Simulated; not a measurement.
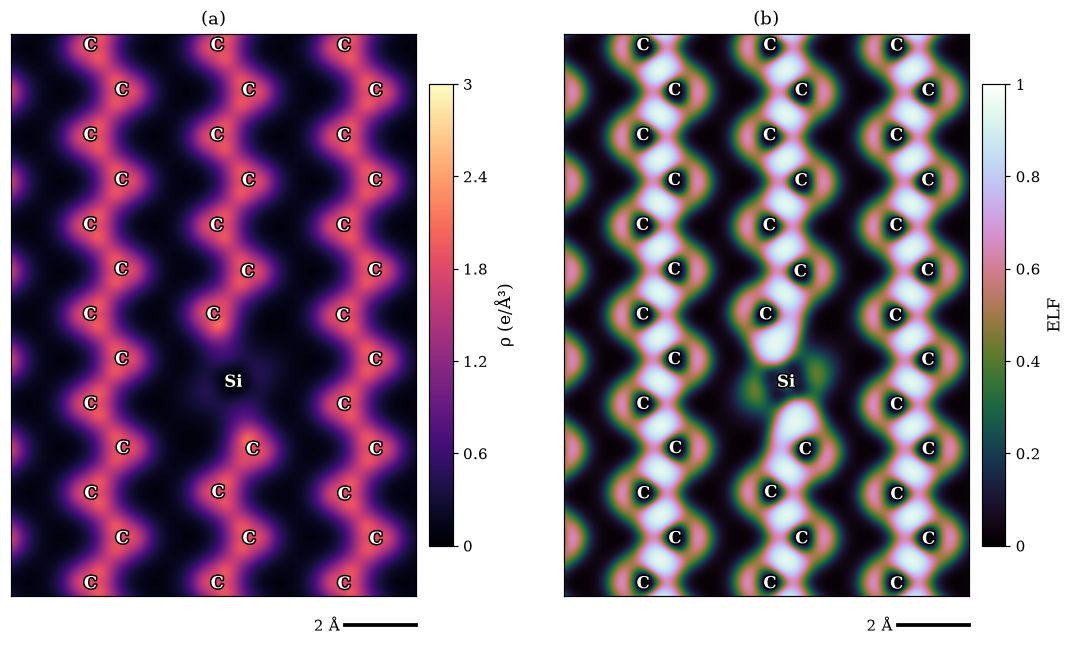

Figure. SiC214 (cell charge −1, with a compensating background) (cell with a defect). (a) valence charge density (pseudo); (b) ELF on the (101̄) plane of the calculation cell.

Spin-polarised.

The calculation used DFT PBE, scalar-relativistic, plane waves, PAW.

In a PAW calculation such maps are meaningful between the atoms, not at the nuclei.

SiC214 (cell charge −1, with a compensating background) (cell with a defect), 215 atoms, a = 10.71 Å, b = 10.71 Å, c = 10.71 Å, α = 90.00°, β = 90.00°, γ = 90.00°.

Question: Interpret the plot.

Answer: The section cuts through C and Si sites.
C–C (1.54 Å): ρ is about 1.6 e/Å³ halfway; the ELF peaks at about 0.95 between the atoms, as expected for localised, covalent bonding.
Si–C (1.98 Å): ρ at the midpoint is about 0.79 e/Å³; the ELF peaks at about 0.95 between the atoms.
C–C (1.55 Å): ρ at the midpoint is about 1.6 e/Å³; the ELF peaks at about 0.95 between the atoms: a shared electron pair.
Between the atoms the lowest density in this plane is 0.07 e/Å³.

The PBE relaxation behind this (215 atoms in its input) took 1.7 min of wall time on 8 threads of Intel Xeon Platinum 8375C (Ice Lake), with a peak memory of 3.9 GiB. The host was shared, so the time is rough. The program was a development build.
